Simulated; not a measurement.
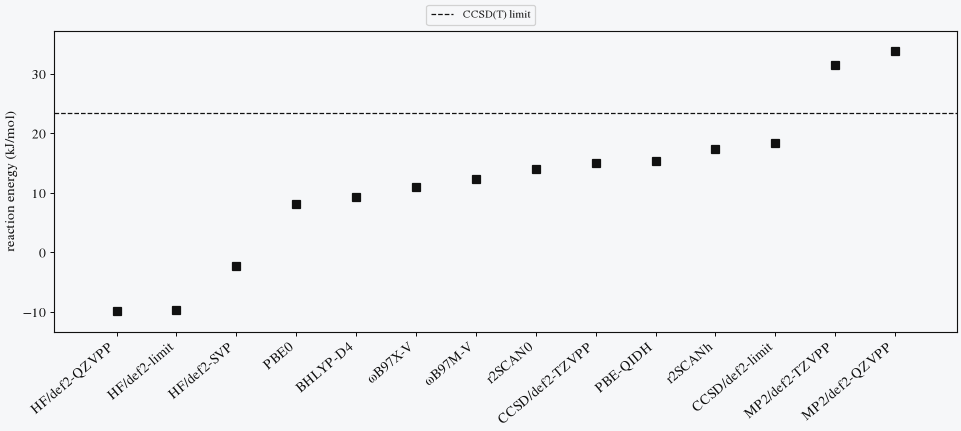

Electronic reaction energy of C₂H₆FMgN (C[N](C)[Mg][F]) + H₂ ([H][H]) → MgHF ([F][MgH]) + C₂H₇N (CNC) (SMILES in brackets) at several levels (functionals in def2-TZVPP unless a basis is named), isolated molecules at PBE0-D4 triple-zeta geometries, minima by their frequencies, no zero-point or thermal terms. The line is frozen-core CCSD(T) at the basis limit (MP2 extrapolated from triple and quadruple zeta, plus CCSD(T) less MP2 in a smaller set). PBE-QIDH holds a correlation term that converges slowly with the basis, so part of the distance to the limit is basis error. No dispersion term is added to PBE0, r2SCAN0, PBE-QIDH and r2SCANh. The distance of HF/def2-SVP, CCSD/def2-TZVPP, MP2/def2-TZVPP and MP2/def2-QZVPP to the limit includes basis error.

### What range do the values span, the line included?

From −9.8 kJ/mol (HF/def2-QZVPP) to 33.8 kJ/mol (MP2/def2-QZVPP).

### Give the values.

| level | kJ/mol | less CCSD(T) limit |
| --- | --- | --- |
| HF/def2-QZVPP | −9.8 | −33.3 |
| HF/def2-limit | −9.7 | −33.1 |
| HF/def2-SVP | −2.2 | −25.7 |
| PBE0 | 8.0 | −15.4 |
| BHLYP-D4 | 9.3 | −14.1 |
| ωB97X-V | 10.9 | −12.5 |
| ωB97M-V | 12.3 | −11.1 |
| r2SCAN0 | 14.0 | −9.4 |
| CCSD/def2-TZVPP | 14.9 | −8.5 |
| PBE-QIDH | 15.4 | −8.0 |
| r2SCANh | 17.4 | −6.0 |
| CCSD/def2-limit | 18.4 | −5.1 |
| MP2/def2-TZVPP | 31.5 | 8.1 |
| MP2/def2-QZVPP | 33.8 | 10.4 |
| CCSD(T) limit | 23.4 | 0.0 |

Caveats: outer-core shells are correlated without core-valence functions, which makes the correlated values less sure; one conformer of each flexible molecule.
